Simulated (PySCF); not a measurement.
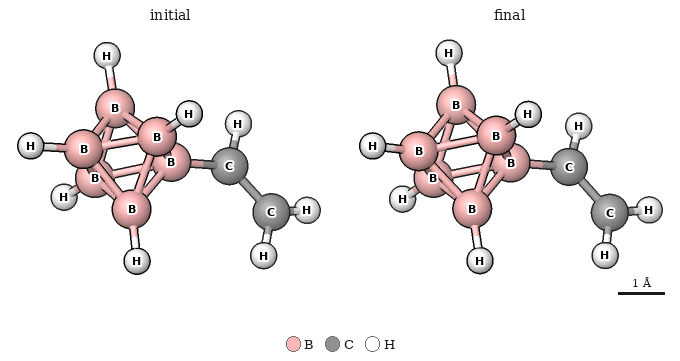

The structure of C₂H₈B₆ (charge −2) before (left) and after (right) a relaxation, at one scale.

Style: ball-and-stick. Shown at a tilt.

The start comes from GFN2-xTB. Its atoms were then displaced at random by about 0.03 Å.

The calculation used PBE0-D3(BJ)/def2-SVP geometry optimisation, gas phase in PySCF. 

Describe what moved and what it gained.

The atom that moves furthest after the best rigid fit is a B atom (0.12 Å). Largest moves by element: B 0.12 Å, H 0.08 Å, C 0.05 Å. Near-neighbour distances that change, for instance: B–B 1.582 → 1.735 Å, B–B 1.618 → 1.731 Å, B–B 1.635 → 1.745 Å, B–H 1.321 → 1.232 Å. Among the angles between lasting bonds that change: B–B–H 126.1° → 135.3°, B–B–H 144.0° → 135.0°, B–B–B 84.0° → 90.0°. The energy falls by 15.8 kcal/mol in 11 geometry steps.

Limits of the set-up: the basis has no diffuse functions, which an anion needs.

The PBE0-D3(BJ)/def2-SVP geometry optimisation behind this (16 atoms in its input) took 1.9 min of wall time on one thread of Arm Neoverse V1, with a peak memory of 0.61 GiB. The host was shared with other jobs.
